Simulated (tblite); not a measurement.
**C6H7NS2Si: geometry relaxation (part 1 of 3)**

C6H7NS2Si, SMILES [SiH3]Nc1cc2sccc2s1, computed with GFN2-xTB geometry optimisation, gas phase (tblite 0.8.0).

It belongs to a series of runs on one base structure; here: H on C replaced by NHSiH3.

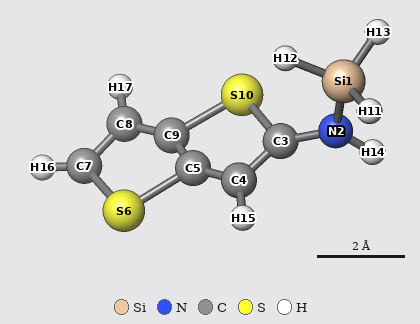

*The input geometry (ball-and-stick view, seen at a tilt; atoms are numbered from 1 in the order of the input).*

Bond lengths as drawn: C–C 1.20 to 1.37 Å, C–H 1.07 to 1.10 Å, C–N 1.38 Å, C–S 1.82 to 1.89 Å, H–N 1.07 Å, H–Si 1.45 to 1.49 Å and N–Si 1.81 Å.

Key numbers:

| quantity | value |
| --- | --- |
| outcome | converged |
| total energy | −750.4963 eV |
| hardware | 1 CPU thread, shared host |
| wall time | 6.3 s |
| peak memory | 0.18 GiB |

Input:
```
{"job": {"kind": "relax", "xc": "GFN2-xTB", "basis": "xTB"}, "charge": 0, "multiplicity": 1}
Si     3.412100     0.712000     0.094000
N      2.348700    -0.644300    -0.464400
C      0.990100    -0.530800    -0.240000
C      0.097900    -0.937400     0.671800
C     -1.117100    -0.512900     0.384300
S     -2.695500    -0.834500     1.370900
C     -3.885700     0.072600     0.326400
C     -3.041400     0.532300    -0.644700
C     -1.800900     0.108800    -0.382900
S     -0.184900     0.393100    -1.321900
H      4.371500     0.212000     1.074600
H      2.536500     1.769800     0.671000
H      4.079400     1.324600    -1.033200
H      2.778300    -1.507000    -0.918500
H      0.358700    -1.544500     1.554100
H     -4.938600     0.260600     0.367300
H     -3.316200     1.137700    -1.518700
```

The first line tells a small driver script what to run in tblite; the rest is the geometry in Å.

Launched with:
```bash
OMP_NUM_THREADS=1 python <driver script> task.json out
```

The program's output:
```
step      E/eV     max force
  0    -745.40094   12.748
  1    -748.11580    7.565
  2    -749.03134    3.530
  3    -749.48311    2.025
  4    -749.79265    1.574
  5    -749.93572    0.963
  6    -750.07011    0.708
  7    -750.11012    0.542
  8    -750.13904    0.490
  9    -750.16300    0.390
 10    -750.17841    0.383
 11    -750.18846    0.228
 12    -750.19359    0.229
 13    -750.19755    0.154
 14    -750.20065    0.181
 15    -750.20244    0.129
 16    -750.20331    0.072
 17    -750.20398    0.065
 18    -750.20486    0.092
 19    -750.20576    0.089
 20    -750.20635    0.051
 21    -750.20664    0.036
 22    -750.20683    0.040
 23    -750.20702    0.040
 24    -750.20721    0.033
 25    -750.20741    0.035
 26    -750.20762    0.038
 27    -750.20786    0.042
 28    -750.20813    0.044
 29    -750.20845    0.041
 30    -750.20885    0.051
 31    -750.20941    0.076
 32    -750.21012    0.090
 33    -750.21086    0.078
 34    -750.21154    0.065
 35    -750.21221    0.067
 36    -750.21297    0.084
 37    -750.21383    0.096
 38    -750.21459    0.078
 39    -750.21510    0.056
 40    -750.21547    0.050
 41    -750.21586    0.060
 42    -750.21632    0.063
 43    -750.21679    0.061
 44    -750.21723    0.051
 45    -750.21765    0.054
 46    -750.21811    0.060
 47    -750.21861    0.051
 48    -750.21913    0.054
 49    -750.21973    0.075
 50    -750.22056    0.086
 51    -750.22204    0.115
 52    -750.22431    0.132
 53    -750.22713    0.193
 54    -750.22938    0.178
 55    -750.23304    0.157
 56    -750.23619    0.160
 57    -750.24264    0.178
 58    -750.24650    0.278
 59    -750.25439    0.277
 60    -750.25451    0.769
 61    -750.26863    0.189
 62    -750.27456    0.213
 63    -750.28173    0.721
 64    -750.28852    0.179
 65    -750.29645    0.169
 66    -750.31002    1.000
 67    -750.32505    0.225
 68    -750.33881    0.271
 69    -750.34251    1.012
 70    -750.36026    0.216
 71    -750.36687    0.168
 72    -750.37438    0.545
 73    -750.38049    0.131
 74    -750.38301    0.121
 75    -750.38930    0.180
 76    -750.39311    0.156
 77    -750.39769    0.112
 78    -750.40036    0.090
 79    -750.40127    0.143
 80    -750.40276    0.161
 81    -750.40558    0.148
 82    -750.40663    0.112
 83    -750.40814    0.101
 84    -750.41016    0.111
 85    -750.41266    0.137
 86    -750.41509    0.128
 87    -750.41799    0.158
 88    -750.42155    0.168
 89    -750.42509    0.127
 90    -750.42729    0.096
 91    -750.42829    0.121
 92    -750.42914    0.098
 93    -750.43023    0.062
 94    -750.43165    0.082
 95    -750.43279    0.084
 96    -750.43406    0.072
 97    -750.43516    0.074
 98    -750.43602    0.068
 99    -750.43661    0.069
100    -750.43723    0.073
101    -750.43831    0.112
102    -750.44048    0.154
103    -750.44430    0.185
104    -750.44872    0.196
105    -750.45300    0.130
106    -750.45532    0.131
107    -750.45666    0.085
108    -750.45771    0.084
109    -750.45951    0.076
110    -750.46087    0.081
111    -750.46223    0.092
112    -750.46352    0.102
113    -750.46514    0.104
114    -750.46687    0.077
115    -750.46814    0.089
116    -750.46890    0.080
117    -750.46980    0.078
118    -750.47082    0.069
119    -750.47180    0.063
120    -750.47254    0.074
121    -750.47323    0.050
122    -750.47390    0.059
123    -750.47449    0.057
124    -750.47503    0.052
125    -750.47549    0.045
126    -750.47589    0.047
127    -750.47634    0.062
128    -750.47701    0.086
129    -750.47840    0.099
130    -750.47977    0.083
131    -750.48118    0.073
132    -750.48258    0.102
133    -750.48347    0.141
134    -750.48541    0.157
135    -750.48688    0.078
136    -750.48810    0.075
137    -750.48911    0.073
138    -750.48995    0.061
139    -750.49054    0.068
140    -750.49096    0.078
141    -750.49154    0.067
142    -750.49235    0.050
143    -750.49319    0.066
144    -750.49381    0.055
145    -750.49422    0.033
146    -750.49445    0.034
147    -750.49461    0.030
148    -750.49474    0.025
149    -750.49488    0.029
150    -750.49506    0.031
151    -750.49529    0.042
152    -750.49554    0.040
153    -750.49578    0.034
154    -750.49595    0.024
155    -750.49605    0.019
156    -750.49610    0.017
157    -750.49613    0.014
158    -750.49615    0.013
159    -750.49616    0.011
160    -750.49619    0.014
161    -750.49622    0.014
162    -750.49626    0.015
163    -750.49629    0.014
164    -750.49632    0.011
165    -750.49634    0.009
```

Trajectory as extended XYZ (Å, eV, eV/Å), 28 of the 166 frames kept, from step=0 to step=165:
```
17
Properties=species:S:1:pos:R:3:forces:R:3 step=0 energy=-745.40094
Si    3.4121    0.7120    0.0940   -1.1080  -0.4700  -0.1900
N     2.3487   -0.6443   -0.4644    0.5630   0.2730   0.2960
C     0.9901   -0.5308   -0.2400   -0.3340   0.5380  -1.7520
C     0.0979   -0.9374    0.6718    3.8920  -2.6220   2.8580
C    -1.1171   -0.5129    0.3843   -3.0820  -6.0900  10.5290
S    -2.6955   -0.8345    1.3709   -2.2130  -1.4330   2.9550
C    -3.8857    0.0726    0.3264    2.7540  -0.4430  -0.1170
C    -3.0414    0.5323   -0.6447   -3.2400   1.3570  -1.1790
C    -1.8009    0.1088   -0.3829    2.0790   6.4870 -10.7750
S    -0.1849    0.3931   -1.3219    1.5040   2.0500  -3.7140
H     4.3715    0.2120    1.0746   -0.0580  -0.1440   0.0100
H     2.5365    1.7698    0.6710    0.1840  -0.5140  -0.0910
H     4.0794    1.3246   -1.0332    0.1730  -0.0550  -0.3410
H     2.7783   -1.5070   -0.9185   -1.2030   1.5430   0.8140
H     0.3587   -1.5445    1.5541   -0.2960   0.3340  -0.4700
H    -4.9386    0.2606    0.3673    0.1960  -0.4500   0.6220
H    -3.3162    1.1377   -1.5187    0.1890  -0.3600   0.5470
17
Properties=species:S:1:pos:R:3:forces:R:3 step=6 energy=-750.07011
Si    3.3656    0.6915    0.0740   -0.3160  -0.0640  -0.0430
N     2.2475   -0.5693   -0.4090   -0.0960   0.1020   0.2320
C     0.8507   -0.5061   -0.2887    0.0140   0.1330   0.1670
C     0.0312   -0.9619    0.7151    0.5000  -0.1330  -0.0070
C    -1.3268   -0.5959    0.5694    0.0810   0.0330  -0.1380
S    -2.8145   -0.8686    1.4637    0.6450   0.0480  -0.2890
C    -3.7021    0.0577    0.2967    0.0890  -0.0880   0.1040
C    -2.9176    0.5392   -0.7023   -0.4200   0.2860  -0.3010
C    -1.5581    0.1795   -0.5609   -0.0810  -0.0430   0.0160
S    -0.0879    0.4550   -1.4658   -0.3060  -0.2120   0.3550
H     4.3416    0.1955    1.0526   -0.1090  -0.1480  -0.1030
H     2.5338    1.7223    0.6718   -0.1290   0.0490   0.0980
H     4.0831    1.2957   -1.0547   -0.0480  -0.1900  -0.0900
H     2.6628   -1.3858   -0.8593   -0.5460   0.2620   0.1710
H     0.4030   -1.5475    1.5418   -0.0110   0.0500  -0.0920
H    -4.7692    0.1780    0.4419    0.4260  -0.0140  -0.1020
H    -3.3499    1.1327   -1.4963    0.3040  -0.0710   0.0230
17
Properties=species:S:1:pos:R:3:forces:R:3 step=12 energy=-750.19359
Si    3.3332    0.7115    0.0778   -0.0350   0.0200   0.0200
N     2.2145   -0.5393   -0.3570    0.0390  -0.0410  -0.0250
C     0.8371   -0.4628   -0.2660    0.0090   0.0600   0.0640
C     0.0475   -0.9684    0.7211    0.0520   0.0860  -0.0240
C    -1.3021   -0.6020    0.5481   -0.0060  -0.0610   0.0370
S    -2.7443   -0.8800    1.4532   -0.1140   0.0480  -0.0880
C    -3.6530    0.0451    0.3007   -0.0660   0.0330  -0.0390
C    -2.9097    0.5465   -0.7189    0.0100  -0.0250  -0.0070
C    -1.5551    0.1745   -0.5733    0.0250  -0.0140  -0.0480
S    -0.1016    0.4532   -1.4655    0.1010   0.0280   0.0500
H     4.3040    0.1578    1.0218   -0.0210  -0.0900   0.0170
H     2.5025    1.7327    0.6952   -0.0400   0.0760   0.0460
H     4.0607    1.2443   -1.0756   -0.0620  -0.0360  -0.0930
H     2.5568   -1.3562   -0.8396    0.0090  -0.0250  -0.0210
H     0.4209   -1.5540    1.5446   -0.0180   0.0790  -0.0950
H    -4.7079    0.1646    0.4477   -0.0070  -0.0200   0.0560
H    -3.3106    1.1444   -1.5242    0.1270  -0.1190   0.1490
17
Properties=species:S:1:pos:R:3:forces:R:3 step=18 energy=-750.20486
Si    3.3256    0.7185    0.0823    0.0320   0.0140   0.0070
N     2.2187   -0.5397   -0.3523   -0.0290  -0.0090   0.0040
C     0.8447   -0.4459   -0.2569   -0.0470  -0.0080   0.0020
C     0.0521   -0.9541    0.7231    0.0110  -0.0350   0.0400
C    -1.3014   -0.6084    0.5463    0.0390  -0.0300   0.0510
S    -2.7489   -0.8832    1.4432   -0.0460  -0.0390   0.0400
C    -3.6558    0.0452    0.2958    0.0160  -0.0100  -0.0210
C    -2.9018    0.5382   -0.7193   -0.0270   0.0120  -0.0150
C    -1.5487    0.1651   -0.5762   -0.0420   0.0470  -0.0270
S    -0.0914    0.4673   -1.4535    0.0370   0.0670  -0.0510
H     4.2887    0.1342    1.0185   -0.0120  -0.0090   0.0010
H     2.4969    1.7458    0.7050    0.0330  -0.0090  -0.0050
H     4.0345    1.2275   -1.0956   -0.0450   0.0010  -0.0210
H     2.5484   -1.3573   -0.8421    0.0310  -0.0020  -0.0100
H     0.4278   -1.5432    1.5379    0.0260   0.0030   0.0380
H    -4.7092    0.1635    0.4561    0.0150   0.0070  -0.0190
H    -3.2872    1.1385   -1.5221    0.0070   0.0010  -0.0140
17
Properties=species:S:1:pos:R:3:forces:R:3 step=24 energy=-750.20721
Si    3.3257    0.7163    0.0812    0.0070   0.0080  -0.0040
N     2.2156   -0.5409   -0.3492    0.0140   0.0030   0.0100
C     0.8418   -0.4455   -0.2544    0.0140  -0.0070   0.0100
C     0.0533   -0.9558    0.7288   -0.0160   0.0160  -0.0050
C    -1.3006   -0.6092    0.5506   -0.0110   0.0060   0.0060
S    -2.7549   -0.8911    1.4390    0.0160  -0.0150   0.0060
C    -3.6561    0.0406    0.2901   -0.0040  -0.0010  -0.0030
C    -2.9005    0.5376   -0.7210    0.0190   0.0080   0.0010
C    -1.5473    0.1688   -0.5717    0.0180  -0.0070   0.0220
S    -0.0887    0.4819   -1.4460    0.0010  -0.0210   0.0260
H     4.2835    0.1240    1.0182    0.0040   0.0090  -0.0270
H     2.5077    1.7489    0.7081    0.0200  -0.0040   0.0050
H     4.0123    1.2247   -1.1104   -0.0100  -0.0030   0.0040
H     2.5525   -1.3533   -0.8437   -0.0200  -0.0020  -0.0050
H     0.4376   -1.5374    1.5466   -0.0180   0.0070  -0.0140
H    -4.7080    0.1650    0.4501   -0.0210  -0.0100  -0.0190
H    -3.2807    1.1374   -1.5261   -0.0110   0.0140  -0.0130
17
Properties=species:S:1:pos:R:3:forces:R:3 step=31 energy=-750.20941
Si    3.3293    0.7169    0.0722   -0.0120  -0.0260  -0.0090
N     2.2168   -0.5490   -0.3295   -0.0160  -0.0100   0.0160
C     0.8436   -0.4449   -0.2368   -0.0130   0.0120   0.0160
C     0.0492   -0.9518    0.7426   -0.0150   0.0010   0.0140
C    -1.3039   -0.6034    0.5635   -0.0120   0.0250  -0.0390
S    -2.7681   -0.9057    1.4317    0.0450   0.0440  -0.0430
C    -3.6587    0.0326    0.2783   -0.0260  -0.0020  -0.0110
C    -2.8950    0.5456   -0.7185    0.0180  -0.0340  -0.0150
C    -1.5420    0.1817   -0.5565    0.0230  -0.0250   0.0000
S    -0.0793    0.4858   -1.4290   -0.0520   0.0260   0.0220
H     4.2993    0.1204    0.9892    0.0530  -0.0110  -0.0060
H     2.5397    1.7549    0.7236   -0.0200  -0.0040   0.0010
H     3.9834    1.2260   -1.1348    0.0140   0.0130  -0.0210
H     2.5382   -1.3503   -0.8524    0.0240   0.0190   0.0080
H     0.4296   -1.5354    1.5587    0.0040  -0.0300   0.0360
H    -4.7148    0.1468    0.4152   -0.0270  -0.0150   0.0190
H    -3.2744    1.1418   -1.5275    0.0130   0.0170   0.0110
17
Properties=species:S:1:pos:R:3:forces:R:3 step=37 energy=-750.21383
Si    3.3401    0.7113    0.0542    0.0260   0.0130   0.0080
N     2.2138   -0.5645   -0.2802    0.0270   0.0170   0.0030
C     0.8416   -0.4382   -0.1943    0.0220   0.0130   0.0000
C     0.0379   -0.9435    0.7783    0.0170  -0.0240  -0.0250
C    -1.3111   -0.5906    0.5805   -0.0040  -0.0260   0.0060
S    -2.7861   -0.9135    1.4137   -0.0910  -0.0100   0.0300
C    -3.6720    0.0157    0.2470    0.0220  -0.0210   0.0090
C    -2.8892    0.5461   -0.7269   -0.0530   0.0230   0.0140
C    -1.5362    0.1957   -0.5389   -0.0540   0.0320  -0.0200
S    -0.0666    0.5099   -1.3883    0.0500   0.0040  -0.0030
H     4.3589    0.1113    0.9158    0.0240  -0.0100  -0.0320
H     2.5896    1.7521    0.7479   -0.0220  -0.0240  -0.0030
H     3.9333    1.2316   -1.1822   -0.0090  -0.0010   0.0070
H     2.5214   -1.3316   -0.8615   -0.0100   0.0080   0.0240
H     0.4060   -1.5427    1.5907   -0.0160   0.0200  -0.0050
H    -4.7357    0.0999    0.3622    0.0650   0.0190  -0.0020
H    -3.2528    1.1632   -1.5278    0.0060  -0.0330  -0.0140
17
Properties=species:S:1:pos:R:3:forces:R:3 step=43 energy=-750.21679
Si    3.3550    0.7111    0.0461   -0.0060   0.0040  -0.0060
N     2.2173   -0.5660   -0.2472   -0.0290   0.0150   0.0010
C     0.8447   -0.4275   -0.1637   -0.0230  -0.0100  -0.0190
C     0.0279   -0.9441    0.7923    0.0120   0.0170   0.0210
C    -1.3211   -0.5901    0.5866    0.0280  -0.0120   0.0120
S    -2.8058   -0.9233    1.4046    0.0340  -0.0250  -0.0100
C    -3.6767    0.0031    0.2293   -0.0140   0.0340   0.0000
C    -2.8891    0.5512   -0.7296    0.0220  -0.0180  -0.0150
C    -1.5368    0.2070   -0.5276    0.0270  -0.0130  -0.0050
S    -0.0562    0.5285   -1.3585    0.0250   0.0140  -0.0060
H     4.4110    0.1002    0.8542   -0.0050   0.0080  -0.0280
H     2.6103    1.7394    0.7642    0.0170  -0.0140   0.0150
H     3.8994    1.2376   -1.2106   -0.0070   0.0140   0.0140
H     2.5104   -1.3189   -0.8541   -0.0030  -0.0200   0.0330
H     0.3857   -1.5418    1.6100   -0.0030  -0.0090  -0.0110
H    -4.7391    0.0820    0.3314   -0.0550   0.0240   0.0100
H    -3.2440    1.1636   -1.5373   -0.0210  -0.0100  -0.0040
17
Properties=species:S:1:pos:R:3:forces:R:3 step=49 energy=-750.21973
Si    3.3631    0.7121    0.0343    0.0020   0.0180  -0.0060
N     2.2149   -0.5618   -0.2204    0.0090  -0.0040   0.0020
C     0.8433   -0.4175   -0.1415    0.0130   0.0160   0.0360
C     0.0237   -0.9377    0.8102   -0.0470  -0.0330  -0.0360
C    -1.3248   -0.5906    0.5906   -0.0360   0.0120  -0.0180
S    -2.8190   -0.9424    1.3856    0.0280   0.0430   0.0180
C    -3.6825    0.0041    0.2183    0.0030  -0.0440  -0.0260
C    -2.8865    0.5485   -0.7357    0.0160   0.0070  -0.0110
C    -1.5333    0.2109   -0.5229    0.0060  -0.0050   0.0080
S    -0.0426    0.5524   -1.3318   -0.0660  -0.0180  -0.0020
H     4.4585    0.0916    0.7776   -0.0070  -0.0080   0.0010
H     2.6377    1.7214    0.7950    0.0230   0.0140   0.0300
H     3.8625    1.2568   -1.2319   -0.0160   0.0370  -0.0170
H     2.4995   -1.3236   -0.8185    0.0250  -0.0690   0.0160
H     0.3712   -1.5475    1.6232    0.0190   0.0070  -0.0130
H    -4.7477    0.0847    0.3072    0.0110  -0.0060   0.0190
H    -3.2448    1.1507   -1.5494    0.0160   0.0300  -0.0010
17
Properties=species:S:1:pos:R:3:forces:R:3 step=55 energy=-750.23304
Si    3.3799    0.7274   -0.0160   -0.0730  -0.1050  -0.0310
N     2.2128   -0.5524   -0.1507   -0.0110   0.0810   0.0300
C     0.8413   -0.3839   -0.0706    0.0510  -0.0330  -0.1240
C    -0.0038   -0.9440    0.8364    0.1050   0.0460   0.0000
C    -1.3467   -0.5915    0.5968    0.0390  -0.0580  -0.0580
S    -2.8531   -0.9589    1.3514   -0.1070   0.0180  -0.0280
C    -3.6994   -0.0270    0.1549    0.0120   0.0850   0.1030
C    -2.8816    0.5360   -0.7720   -0.0710   0.0730   0.0980
C    -1.5314    0.2188   -0.5144   -0.0540   0.0190   0.0000
S    -0.0223    0.6100   -1.2568    0.0570  -0.0340  -0.0850
H     4.5693    0.0698    0.5115    0.0440  -0.0690   0.0110
H     2.7875    1.6632    0.9289   -0.0240   0.0620   0.0090
H     3.7048    1.3723   -1.2928   -0.0730   0.0250  -0.0130
H     2.4806   -1.4035   -0.6280    0.0140   0.0550   0.0980
H     0.3464   -1.5638    1.6401   -0.0650  -0.0350   0.0290
H    -4.7625    0.0914    0.2570    0.0870  -0.1060  -0.0770
H    -3.2290    1.1482   -1.5857    0.0660  -0.0240   0.0380
17
Properties=species:S:1:pos:R:3:forces:R:3 step=61 energy=-750.26863
Si    3.3810    0.7406   -0.0542    0.0120   0.0540  -0.0040
N     2.2083   -0.5342   -0.1155   -0.0270   0.0830  -0.0640
C     0.8383   -0.3799   -0.0658   -0.0310  -0.0060   0.0530
C    -0.0125   -0.9528    0.8309   -0.0290  -0.0560  -0.0020
C    -1.3566   -0.6151    0.5747    0.0550   0.0730   0.0910
S    -2.8712   -0.9531    1.3339    0.0630  -0.1420   0.0010
C    -3.6989   -0.0172    0.1375   -0.0070   0.0880  -0.0060
C    -2.8740    0.5606   -0.7712    0.0170  -0.0270  -0.0380
C    -1.5301    0.2258   -0.5127    0.0390   0.0200  -0.0760
S    -0.0159    0.6178   -1.2509    0.0960  -0.0330   0.0090
H     4.6172    0.0333    0.2869   -0.0640   0.0130  -0.0810
H     2.9449    1.6236    1.0298   -0.0040   0.0050  -0.0720
H     3.5147    1.4993   -1.3132   -0.0550  -0.1240   0.1310
H     2.4891   -1.4707   -0.3613    0.0870  -0.0200   0.0740
H     0.3135   -1.5839    1.6381    0.0050   0.0100  -0.0340
H    -4.7636    0.0525    0.2029   -0.1010   0.0220  -0.0210
H    -3.1909    1.1657   -1.5997   -0.0550   0.0410   0.0400
17
Properties=species:S:1:pos:R:3:forces:R:3 step=67 energy=-750.32505
Si    3.3683    0.7546   -0.0874    0.0430   0.0650   0.1150
N     2.2052   -0.5273   -0.1192    0.0790  -0.1880  -0.0940
C     0.8399   -0.3885   -0.0607    0.0200  -0.0900   0.0250
C    -0.0205   -0.9878    0.8110   -0.0160   0.1510   0.0890
C    -1.3552   -0.6094    0.5639   -0.0280  -0.1110  -0.1060
S    -2.8778   -0.9827    1.2926    0.0650   0.0360  -0.0580
C    -3.6946    0.0034    0.1224    0.0390  -0.0940  -0.1450
C    -2.8635    0.5754   -0.7863    0.1220   0.0320   0.0420
C    -1.5184    0.2337   -0.5264    0.0640   0.0220   0.0650
S     0.0222    0.6159   -1.2413   -0.2010   0.0710  -0.0050
H     4.6175   -0.0026    0.0106   -0.0380   0.0880  -0.0520
H     3.1261    1.5792    1.1062    0.0370  -0.0180  -0.0740
H     3.2612    1.5915   -1.2824   -0.0100  -0.0650  -0.0160
H     2.5198   -1.4795    0.0079   -0.0620   0.1090   0.1240
H     0.3012   -1.6077    1.6262   -0.0160  -0.0790  -0.0120
H    -4.7635    0.0380    0.1528   -0.0600   0.0880   0.0350
H    -3.1749    1.2056   -1.6001   -0.0380  -0.0170   0.0650
```

Hardware used: one thread of Intel Xeon at 2.5 GHz. The machine was shared with other jobs.
